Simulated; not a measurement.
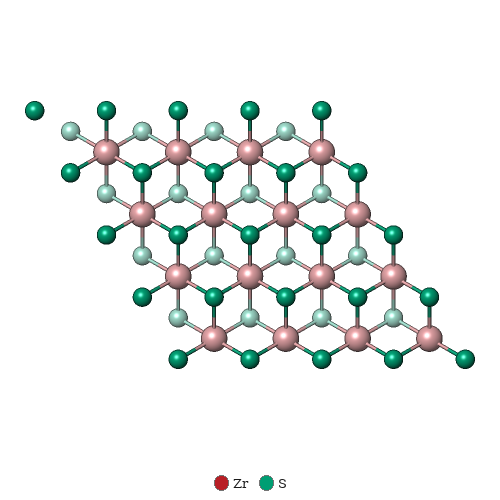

The system is N on a two-dimensional sheet of ZrS₂ of the 1T type (12 atoms of substrate and one adsorbate in a 2 × 2 cell); the picture shows it without the atoms that are moved over the map. 
- N is moved over the surface cell; relaxed at each place: the height of the adsorbate's atoms; substrate rigid; the origin of the map has the adsorbate above S5.
- Places are given modulo a cell vector. The map is drawn in real space over the plane of the surface.
- Grid: 6 × 6 points; 10 points were computed and 26 follow by symmetry.
- Places are given in fractions of the 1 × 1 surface cell.
- All energies are given in eV relative to the lowest grid point.
- Energies and slopes of some neighbouring points disagree (a jump in structure or state, or too coarse a mesh). At some places the adsorbate sinks to or below the level of the top layer. The magnetic moment jumps between some neighbouring points.
- Theory: DFT PBE+D3(BJ), scalar-relativistic, plane waves, PAW. Settings: cutoff 420 eV, k-mesh 6×6×1, gaussian smearing 0.05 eV, spin-polarised.

Range: position of N13 along the first surface vector from 0.000 to 0.833; position of N13 along the second surface vector from 0.000 to 0.833.

Predict the map.

Answer. The lowest grid point is at (3/6, 1/6) of the cell vectors [nearest 1 S at 1.71 Å]. The highest grid point, a place at or below the level of the top layer, (2/6, 4/6) of the cell vectors, lies 1.84 eV above the lowest. At the lowest point the adsorbate has 1 S at 1.71 Å as nearest neighbours, at the highest 3 S at 2.17 Å. Its relaxed height above the top atom is 0.58 Å at the lowest and −0.50 Å at the highest point.

```
second ↓, first →   0/6   1/6   2/6   3/6   4/6   5/6
              5/6  0.69  0.77  0.42  0.42  0.77  0.69
              4/6  0.54  0.42  1.84  0.42  0.54  0.44
              3/6  0.50  0.42  0.42  0.50  0.00  0.00
              2/6  0.54  0.77  0.54  0.00  0.76  0.00
              1/6  0.69  0.69  0.44  0.00  0.00  0.44
              0/6  0.70  0.69  0.54  0.50  0.54  0.69
```

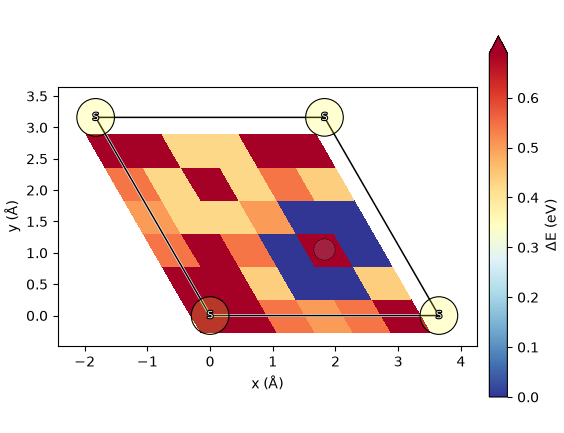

In the figure: one coloured cell a grid point, labelled circles for the atoms of the top layer and small ones for the second layer, the outline of one cell of the plane, one colour for all values above the top of the scale.

Each point was launched as `dft run input.yaml --threads 4 --pin off --max-ram 12288MiB --backend cpu --events-out ev --progress --plain --runs-dir out`. Time for the 10 points that were run: 40 min on 4 threads of Arm Neoverse V1, on a shared host.

PAW datasets: the set soft_1.
